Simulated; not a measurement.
BeLiNO$_{3}$

Input file:

```
crystal:
  periodic: [false, false, false]
  atoms:
    - {symbol: Be, position_ang: [-0.417642, 0.098451, 0.766948]}
    - {symbol: Li, position_ang: [-0.723641, 1.856214, -0.754743]}
    - {symbol: "N", position_ang: [1.843650, 0.948782, 0.486971]}
    - {symbol: O, position_ang: [1.244047, 1.708462, -0.259147]}
    - {symbol: O, position_ang: [1.093648, 0.048524, 1.094650]}
    - {symbol: O, position_ang: [-1.517913, 0.609398, 0.133152]}
basis:
  gaussian: {orbitals: def2-TZVPD}
hamiltonian: {xc: pbe0}
output: {forces: true, orbitals: {seedname: orbitals}}
```

Command:

```sh
dft run input.yaml --threads 2 --pin off --max-ram 4350MiB --events-out events.jsonl --progress --plain --runs-dir runs
```

Geometry: B3LYP-D3(BJ)/6-311G**.

Level of theory: isolated molecule in a Gaussian basis; Kohn-Sham density functional theory, functional PBE0.

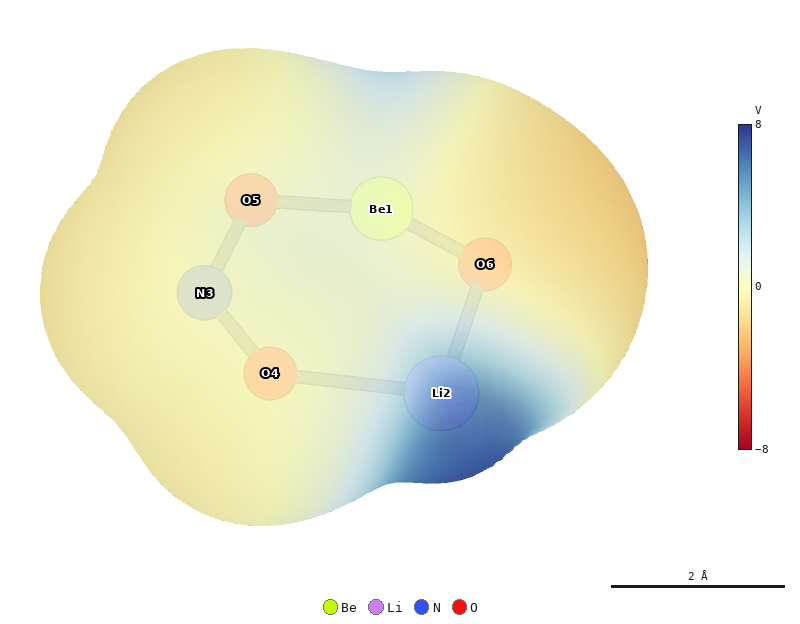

Figure 1. The electrostatic potential painted on the density surface at 0.001 e/bohr³, seen at a tilt; red is negative and blue positive.

Question: Describe the electrostatic potential map.

Answer: The most negative region (about −2.1 V) lies over O6, the most positive (about +6.9 V) over Li2. O6 is a likely acceptor of a hydrogen bond.

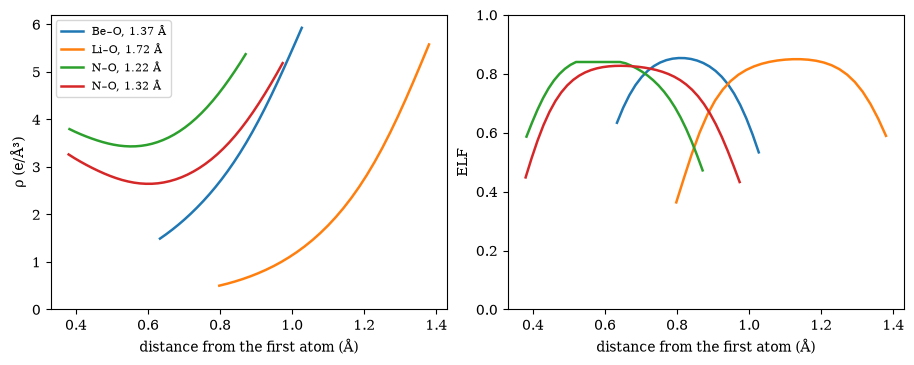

Figure 2. Total electron density and ELF along straight lines between neighbouring atoms. The curves leave out the atomic cores.

Question: Compare the contacts.

Answer: Be–O (1.37 Å): the density is about 1.8 e/Å³ at the midpoint; the ELF peaks at about 0.85 in the valence shell of O, 0.6 Å from its nucleus, and is about 0.75 at the midpoint.
Li–O (1.72 Å): ρ is about 0.64 e/Å³ halfway; the ELF peaks at about 0.85 in the valence shell of O, 0.6 Å from its nucleus, and falls to about 0.20 next to Li (an ionic contact with no shared pair).
N–O (1.22 Å): the density is about 3.5 e/Å³ at the midpoint; the ELF peaks at about 0.85 between the atoms, as expected for a covalent bond.
N–O (1.32 Å): the density is about 2.7 e/Å³ at the midpoint; the ELF peaks at about 0.85 between the atoms (a shared electron pair).

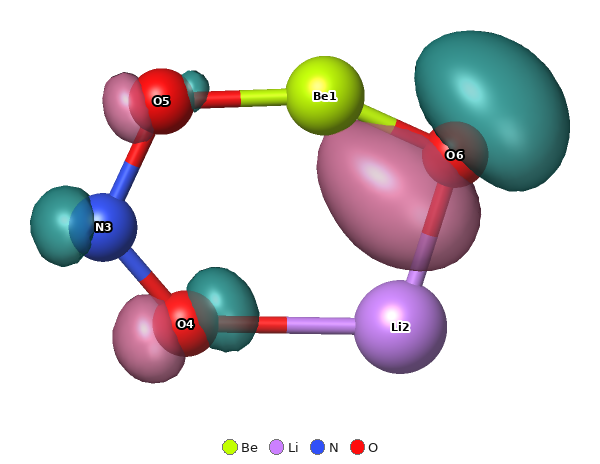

Figure 3. The HOMO−1 at ±0.2 Å⁻³ᐟ² (teal and pink are the two phases), seen at a tilt.

Question: Describe this orbital and give its energy.

Answer: It lies mainly on O6 (about 70 %), Be1 (about 10 %) and O4 (about 10 %); it is symmetric in the molecular plane (an in-plane orbital: σ, lone-pair or in-plane π type); largely a lone pair of O6. Its energy is −7.62 eV.

Cost: the run behind this (6 atoms in its input) needed 3.6 s of wall time on 2 threads of Arm Neoverse V2. The host was shared, so the time is rough. The program was a development build.
